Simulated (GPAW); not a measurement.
## Atomisation calculation, with input and output: GaBH₄O

GaBH₄O, SMILES [BH2][GaH][OH], computed with PBE/plane waves, RKS, scalar-relativistic datasets (GPAW 26.7.0).

The geometry comes from this level: GFN2-xTB.

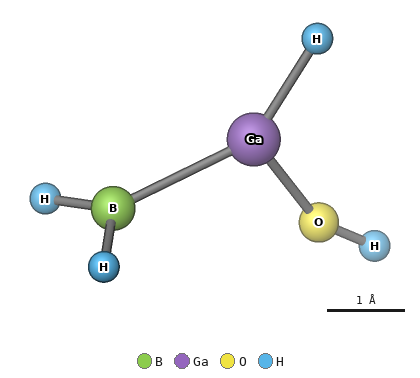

Fig. 1: The structure (ball-and-stick view, seen at a tilt). Sticks mark near contacts.

**The input (atomise.py)**
```python
from ase import Atoms
from gpaw import GPAW, PW

mol = Atoms("BGaOHHHH",
    positions=[[ -1.486660,   0.050800,   0.110950],
               [  0.539700,   0.022610,   0.600380],
               [  1.382130,  -0.098190,  -0.900390],
               [ -2.080420,  -0.945260,  -0.026390],
               [ -2.012040,   1.051540,  -0.183600],
               [  1.513990,   0.074810,   1.868890],
               [  2.143310,  -0.156310,  -1.469840]])
mol.center(vacuum=4.5)

calc = GPAW(mode=PW(400), symmetry="off", xc="PBE", maxiter=100, txt="-")
mol.calc = calc

e = mol.get_potential_energy()
e_mol = {"PBE": e}

e_atom = {}
for symbol in sorted(set(mol.symbols)):
    atom = Atoms(symbol, cell=mol.cell, pbc=mol.pbc)
    atom.center()
    atom.calc = GPAW(mode=PW(400),
                     hund=True,
                     maxiter=150,
                     symmetry="off",
                     xc="PBE",
                     txt=f'{symbol}_atom.txt')
    e = atom.get_potential_energy()
    e_atom[symbol] = {"PBE": e}

atomisation = {xc: sum(e_atom[x][xc] for x in mol.symbols) - e_mol[xc] for xc in e_mol}
for xc, de in atomisation.items():
    print(f'{xc:32} {de:9.3f} eV')
```

Launch command:
```bash
OMP_NUM_THREADS=1 python atomise.py
```

**The program's output**
```
__  _  _
 | _ |_)|_||  |
 |__||  | ||/\| - 26.7.0

units:  Angstrom and eV
cores:  1
OpenMP: False

Versions:
  Python: 3.12.14
  ASE:    3.29.0
  Numpy:  2.5.5
  Scipy:  1.18.1
  Libxc:  7.0.0

        _gpaw.cpython-312-aarch64-linux-gnu.so

Input parameters:
  mode=PW(ecut=400.0),
  maxiter=100,
  symmetry=Symmetry(point_group=False, time_reversal=False),
  xc=XC(name='PBE')

Diagonalizing LCAO Hamiltonian
Converting LCAO to pw mode
        .-------------------------------.
       /|                               |
      / |                               |
     /  |                               |
    /   |                               |
   /    |                               |
  /     |                               |
 *      |                               |
 |      |                               |
 |      |               H               |
 |      |                               |
 |      |       HB    Ga                |
 |      |      H        O               |
 |      |                H              |
 |      |                               |
 |      .-------------------------------.
 |     /                               /
 |    /                               /
 |   /                               /
 |  /                               /
 | /                               /
 |/                               /
 *-------------------------------*

Atoms  # Å, Bohr magnetons
|   | symbol |        x |        y |        z |    initial magnetic moments |
|---|--------|----------|----------|----------|-----------------------------|
| 0 |      B | 5.093760 | 5.496060 | 6.080790 | ( 0.0000,  0.0000,  0.0000) |
| 1 |     Ga | 7.120120 | 5.467870 | 6.570220 | ( 0.0000,  0.0000,  0.0000) |
| 2 |      O | 7.962550 | 5.347070 | 5.069450 | ( 0.0000,  0.0000,  0.0000) |
| 3 |      H | 4.500000 | 4.500000 | 5.943450 | ( 0.0000,  0.0000,  0.0000) |
| 4 |      H | 4.568380 | 6.496800 | 5.786240 | ( 0.0000,  0.0000,  0.0000) |
| 5 |      H | 8.094410 | 5.520070 | 7.838730 | ( 0.0000,  0.0000,  0.0000) |
| 6 |      H | 8.723730 | 5.288950 | 4.500000 | ( 0.0000,  0.0000,  0.0000) |

Unit cell  # Å
| periodic |         x |         y |         z |   lengths |    angles |
|----------|-----------|-----------|-----------|-----------|-----------|
|       no | 13.223730 |  0.000000 |  0.000000 | 13.223730 | 90.000000 |
|       no |  0.000000 | 10.996800 |  0.000000 | 10.996800 | 90.000000 |
|       no |  0.000000 |  0.000000 | 12.338730 | 12.338730 | 90.000000 |

Number of symmetries: 1
Symmetry operations  # r_c * U_cc + t_c -> r_c
|   | kind |            matrix            |
|---|------|------------------------------|
| 0 |  E   |  1, 0, 0,  0, 1, 0,  0, 0, 1 |

BZ-sampling:
  Number of BZ points: 1
  Number of IBZ points: 1

  Monkhorst-Pack size: [1, 1, 1]
  Monkhorst-Pack shift: [0, 0, 0]

K-points  # in reciprocal-cell coordinates
|   |                                coordinates |     weight |
|---|--------------------------------------------|------------|
| 0 | (  0.00000000,   0.00000000,   0.00000000) | 1.00000000 |

Plane wave coefficients: 16299
Cutoff: 400.0 eV

Spin-components: 1 (collinear spins)
Bands:           14
Projectors:      27
Spin-degeneracy: 2
Datatype:        float64

  Storage: CPU
  Wave functions: 3_650_976 bytes (3_650_976 per core)
  Projectors: 8_866_656 bytes (8_866_656 per core)

Parallelization:
  kpt:    1
  domain: 1
  band:   1

Density:
  Valence electrons: 16.0
  Components: 1
  Grid points: [63 54 60]
  Charge: 0.0  # |e|

Potential:
  Grid points: [63 54 60]

species:
  B:
    name:    Boron
    Z:       5.0
    valence: 3
    core:    2
    charge:  0.0  # [|e|]
    file:    B.PBE.gz
    compensation charges:
      type: gauss
      rc: 0.20  # [Å]
      lmax: 2
    cutoffs:
      filter: 1.14  # [Å]
      core: 1.38  # [Å]
    projectors
    | kind |    occ | energy [eV] | rcut [Å] |
    |------|--------|-------------|----------|
    |   2s |  2.000 |      -9.443 |    0.635 |
    |   2p |  1.000 |      -3.606 |    0.635 |
    |    s |        |      17.768 |    0.635 |
    |    p |        |      23.605 |    0.635 |
    |    d |        |       0.000 |    0.635 |

    Using partial waves for B as LCAO basis

  Ga:
    name:    Gallium
    Z:       31.0
    valence: 3
    core:    28
    charge:  0.0  # [|e|]
    file:    Ga.PBE.gz
    compensation charges:
      type: gauss
      rc: 0.37  # [Å]
      lmax: 2
    cutoffs:
      filter: 2.06  # [Å]
      core: 4.17  # [Å]
    projectors
    | kind |    occ | energy [eV] | rcut [Å] |
    |------|--------|-------------|----------|
    |   4s |  2.000 |      -8.945 |    1.164 |
    |   4p |  1.000 |      -2.580 |    1.164 |
    |    s |        |      18.266 |    1.164 |
    |    p |        |      24.631 |    1.164 |
    |    d |        |       0.000 |    1.164 |

    Using partial waves for Ga as LCAO basis

  O:
    name:    Oxygen
    Z:       8.0
    valence: 6
    core:    2
    charge:  0.0  # [|e|]
    file:    O.PBE.gz
    compensation charges:
      type: gauss
      rc: 0.21  # [Å]
      lmax: 2
    cutoffs:
      filter: 1.17  # [Å]
      core: 0.83  # [Å]
    projectors
    | kind |    occ | energy [eV] | rcut [Å] |
    |------|--------|-------------|----------|
    |   2s |  2.000 |     -23.961 |    0.688 |
    |   2p |  4.000 |      -9.029 |    0.598 |
    |    s |        |       3.251 |    0.688 |
    |    p |        |      18.182 |    0.598 |
    |    d |        |       0.000 |    0.619 |

    Using partial waves for O as LCAO basis

  H:
    name:    Hydrogen
    Z:       1.0
    valence: 1
    core:    0
    charge:  0.0  # [|e|]
    file:    H.PBE.gz
    compensation charges:
      type: gauss
      rc: 0.15  # [Å]
      lmax: 2
    cutoffs:
      filter: 0.85  # [Å]
      core: 0.53  # [Å]
    projectors
    | kind |    occ | energy [eV] | rcut [Å] |
    |------|--------|-------------|----------|
    |   1s |  1.000 |      -6.494 |    0.476 |
    |    s |        |      20.717 |    0.476 |
    |    p |        |       0.000 |    0.476 |

    Using partial waves for H as LCAO basis

Reference energy: -55644.974046  # eV

eigensolver:
  PPCG
  Converge bands: occupied
  niter=2

density mixing:
  MSR1-Mixer
  Pratt-step length: 0.05
  Maximum mixing coefficient: 0.75
  Old densities: 10
  SVD Regularization: 0.005
  Good broyden scale: 1.0
  Trust region scale: 1.0
  Backstep threshold: 4.0
  History deletion threshold: 6.0
  Fourier metric: weight=20.0, sigma=0.015

occupation numbers:
  # Zero width

poisson solver:
  ecut: 3200.0  # eV

xc functional:
  name: PBE with 2 nearest neighbor stencil

Initialization done in: 1.169 s

convergence criteria:
- Maximum [total energy] change in last 3 cyles: 0.0005 eV / valence electron
- Maximum integral of absolute [dens]ity change: 0.0001 electrons / valence electron
- Maximum integral of absolute [eigenst]ate change: 4e-08 eV^2 / valence electron
maximum number of iterations: 100

SCF iterations
|iter     |     time |      energy | eigst |  dens |
|---------|----------|-------------|-------|-------|
|iter:   1| 00:00:01 |  -29.547607 | +0.41 |       |
|iter:   2| 00:00:02 |  -28.903353 | -1.23 | -0.54 |
|iter:   3| 00:00:03 |  -26.094247 | -0.58 | -0.57 |
|iter:   4| 00:00:04 |  -26.005071 | -1.63 | -1.15 |
|iter:   5| 00:00:05 |  -25.982231 | -2.13 | -1.53 |
|iter:   6| 00:00:06 |  -25.982410 | -3.41 | -2.05 |
|iter:   7| 00:00:08 |  -25.982654c| -4.59 | -2.43 |
|iter:   8| 00:00:09 |  -25.982671c| -5.61 | -3.05 |
|iter:   9| 00:00:10 |  -25.982671c| -6.84 | -3.81 |
|iter:  10| 00:00:11 |  -25.982671c| -7.78c| -4.34c|

Converged in 10 steps
SCF loop duration: 10.073 s (1.007 s/step)
Energy contributions relative to reference atoms: (reference = -55644.974046)

Energy contributions:
  Kinetic:          40.690888
  Coulomb:         -37.739949
  Zero:             -0.040901
  External:          0.000000
  Xc:              -28.892709
  Entropy:           0.000000
  Spinorbit:         0.000000
  ----------------------------
  Free energy:     -25.982671
  Extrapolated:    -25.982671

dipole moment: (-0.061140, 0.004773, 0.031438)  # |e|*Ang

Fermi level: -4.505
Eigenvalues  # (at kpt = [0.000, 0.000, 0.000])
| band index |      eig [eV] | occ [0-2] |
|------------|---------------|-----------|
|          0 |       -23.733 |     2.000 |
|          1 |       -13.078 |     2.000 |
|          2 |       -11.943 |     2.000 |
|          3 |        -8.822 |     2.000 |
|          4 |        -8.586 |     2.000 |
|          5 |        -7.166 |     2.000 |
|          6 |        -6.936 |     2.000 |
|          7 |        -5.841 |     2.000 |
|          8 |        -3.169 |     0.000 |
|          9 |        -1.318 |     0.000 |
|         10 |        -0.436 |     0.000 |
|         11 |         0.095 |     0.000 |
|         12 |         0.188 |     0.000 |
|         13 |         0.643 |     0.000 |

Gap: 2.672 eV
Transition (v -> c):
  (s=0, k=0, n=7, [0.00, 0.00, 0.00]) -> (s=0, k=0, n=8, [0.00, 0.00, 0.00])
No difference between direct/indirect transitions
vacuum-level: 0.239  # V
PBE                                 20.624 eV
```

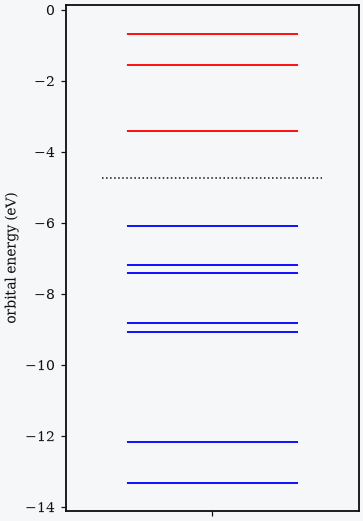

Fig. 2: Orbital energies near the frontier; the dotted line parts filled from empty levels, and levels within 0.02 eV of each other stand side by side. Highest filled −6.08 eV, lowest empty −3.41 eV, 2.67 eV apart.

**Key numbers**

```json
{"quantity": "outcome", "value": "converged"}
{"quantity": "energy relative to the program's reference atoms", "value": "−25.9827 eV"}
{"quantity": "atomisation energy", "value": "20.624 eV"}
{"quantity": "HOMO", "value": "−6.08 eV"}
{"quantity": "LUMO", "value": "−3.41 eV"}
{"quantity": "dipole moment", "value": "0.33 D"}
{"quantity": "hardware", "value": "1 thread of Arm Neoverse V1, 24 GiB of memory available, shared host"}
{"quantity": "wall time", "value": "48 s"}
{"quantity": "peak memory", "value": "1.3 GiB"}
```
